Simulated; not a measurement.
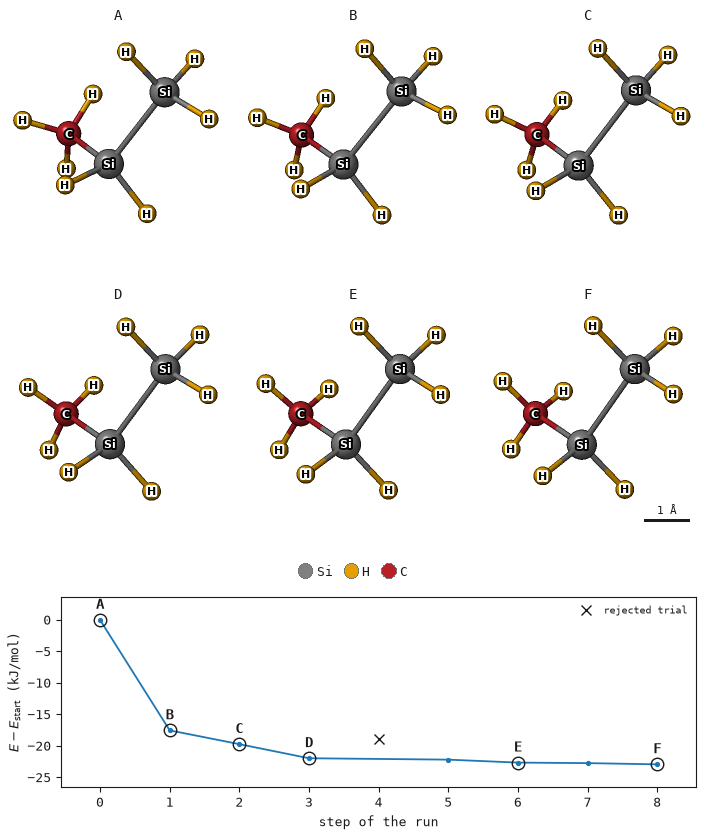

Frames of a relaxation of CH8Si2, marked on the history of the run. Style: ball-and-stick. Shown from a free direction.

The run prepares the start of a later molecular dynamics calculation, from a guessed geometry.

All numbers below come from an electronic-structure code, RKS BHLYP-D4/6-31G*. (no spin polarisation; force threshold 0.02 eV/Å; at most 40 steps)

Q: What happens along the run?

A: After 7 accepted moves (8 points after the start) the energy has fallen by 22.9 kJ/mol. Largest force component: 1.1 eV/Å at the start, 0.0043 eV/Å at the end. The line search rejected the trial step at point 4 of the run, counted from 0. An H atom moves most after the best rigid fit: 0.62 Å. Largest moves by element: H 0.62 Å, Si 0.13 Å, C 0.08 Å. Among the contacts that change: Si–Si 2.220 → 2.337 Å, C–H 1.110 → 1.087 Å, H–Si 1.460 → 1.479 Å, C–Si 1.869 → 1.883 Å. Bond angles that change, for instance: H–Si–H 109.5° → 107.2°. Among other motions, groups turn about C–Si by about 35°. From step 0 to 1: an H atom moves most (0.19 Å), energy −17.5 kJ/mol. From step 1 to 2: an H atom moves most (0.10 Å), energy −2.19 kJ/mol. From step 2 to 3: an H atom moves most (0.20 Å), energy −2.24 kJ/mol. From step 3 to 6: an H atom moves most (0.13 Å), energy −0.69 kJ/mol. From step 6 to 8: an H atom moves most (0.09 Å), energy −0.28 kJ/mol.

```json
{"step": "0", "E − E(0), kJ/mol": "0.00", "largest force component, eV/Å": "1.1137", "note": ""}
{"step": "1", "E − E(0), kJ/mol": "-17.54", "largest force component, eV/Å": "0.4440", "note": ""}
{"step": "2", "E − E(0), kJ/mol": "-19.73", "largest force component, eV/Å": "0.2053", "note": ""}
{"step": "3", "E − E(0), kJ/mol": "-21.96", "largest force component, eV/Å": "0.0357", "note": ""}
{"step": "4", "E − E(0), kJ/mol": "-18.84", "largest force component, eV/Å": "0.4362", "note": "rejected"}
{"step": "5", "E − E(0), kJ/mol": "-22.18", "largest force component, eV/Å": "0.0273", "note": ""}
{"step": "6", "E − E(0), kJ/mol": "-22.65", "largest force component, eV/Å": "0.1256", "note": ""}
{"step": "7", "E − E(0), kJ/mol": "-22.73", "largest force component, eV/Å": "0.1173", "note": ""}
{"step": "8", "E − E(0), kJ/mol": "-22.93", "largest force component, eV/Å": "0.0043", "note": ""}
```

Timing: the BHLYP-D4/6-31G* relaxation behind this (11 atoms in its input) took 24 s of wall time on one thread of Intel Xeon Platinum 8375C (Ice Lake), with a peak memory of 0.16 GiB. The command was `dft run input.yaml --threads 1 --pin off --max-ram 2048MiB --backend cpu --events-out ev --progress --plain --runs-dir out`. The host was shared, so the time is rough. The program was a development build.
